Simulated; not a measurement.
# Electron bands of alpha-Ga₂Se₃ ferroelectric layer monolayer

Alpha-Ga₂Se₃ ferroelectric layer monolayer; a = 3.791 Å in the plane. The plot shows bands computed with PBE (a plane-wave cutoff of 420 eV and 12 × 12 × 1 k-points). Zero is the top of the valence band.

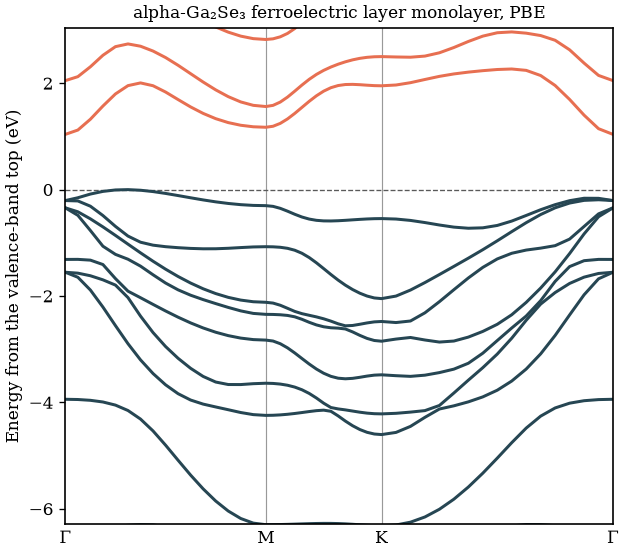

On the lines shown, the highest filled state is between Γ and M (about 31 % of the way from Γ), the lowest empty one at Γ. The gap between them is 1.04 eV and indirect; the smallest vertical gap is 1.24 eV, at Γ. Gaps from PBE tend to fall short of measured ones, often by a third or more. The run leaves out spin–orbit coupling, which splits some of these bands by up to a few tenths of an eV.

```
point  highest filled (eV)  lowest empty (eV)  difference (eV)
    Γ                −0.21               1.04             1.24
    M                −0.30               1.17             1.47
    K                −0.54               1.95             2.50
```

Cost of the run (SCF, bands and DOS, PBE-D3(BJ), Ga2Se3, 5 atoms, k-mesh 12×12×1, cutoff 420 eV): 38 s of wall time on 2 threads of Arm Neoverse V1, shared host.
